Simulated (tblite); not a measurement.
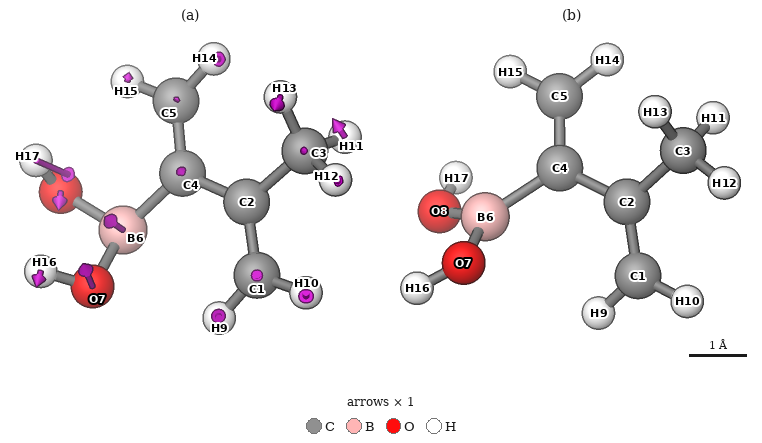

The structure of C₅H₉BO₂ before (left) and after (right) a relaxation, at one scale. The purple arrows give the displacements, at their true length.

Style: ball-and-stick. Shown at a tilt.

The calculation used tblite, GFN2-xTB geometry optimisation, gas phase. 

Describe what moved and what it gained.

H17 moves most after the best rigid fit: 1.37 Å. By element the largest moves are H 1.37 Å, O 0.79 Å, B 0.73 Å, C 0.25 Å. Some distances before and after: B6–O7 1.484 → 1.347 Å, B6–O8 1.497 → 1.363 Å, O8–H17 1.009 → 0.955 Å, O7–H16 1.001 → 0.958 Å. Among the angles between lasting bonds that change: B6–O8–H17 102.8° → 115.9°, C4–B6–O8 113.4° → 122.4°, O7–B6–O8 110.8° → 117.8°. Groups turn about C2–C4 by about 25°. After 117 geometry steps the energy has fallen by 198.0 kJ/mol.

Time and hardware: the GFN2-xTB geometry optimisation behind this (17 atoms in its input) took 1.2 s (wall time) on one thread of Arm Neoverse N1, with a peak memory of 0.18 GiB. The host was shared with other jobs, which can slow a run.
